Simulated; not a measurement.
# Nb on the C site in C: how the atoms around it move

Nb on the C site in C, a crystal with space group Fd3̄m: charge state +1, in a supercell of 128 atoms whose total spin moment was set to 2 μB. The atoms were relaxed with PBEsol.

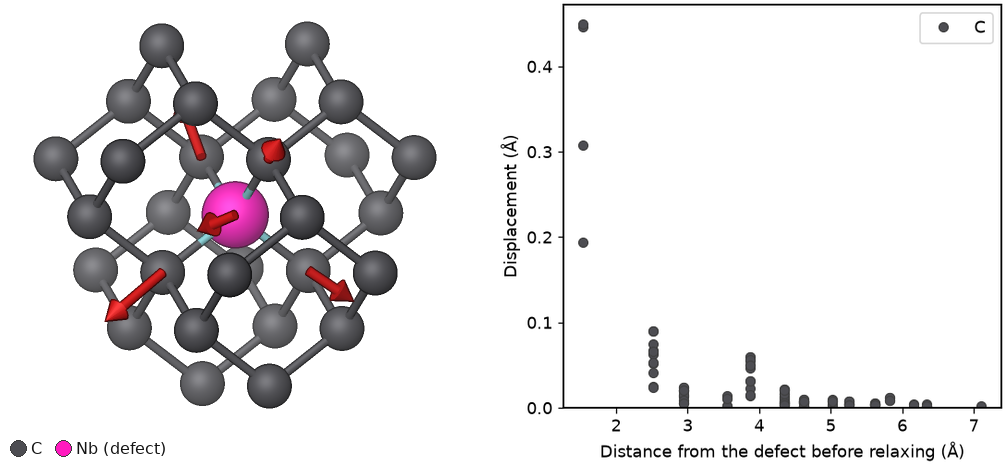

Left: the surroundings of the defect before relaxing, with arrows 3 times as long as the displacements. Right: how far each other atom moves.

The nearest neighbours of the Nb atom are four C. Their distance from it grows from 1.54 to 1.90 Å on average. They don't all do so alike: afterwards they lie between 1.86 and 1.98 Å away. Nb itself leaves the site's centre by 0.28 Å. The largest displacement of another atom is 0.45 Å; beyond 5.0 Å, half the shortest distance between a defect and its periodic image, no atom moves by more than 0.02 Å.

The run (relaxation of atoms, PBEsol, spin-polarised, NbC127, 128 atoms, charge +1, k-mesh 1×1×1, cutoff 420 eV) took 8.5 min on 4 threads of Intel Xeon 6975P-C (Granite Rapids), shared host.
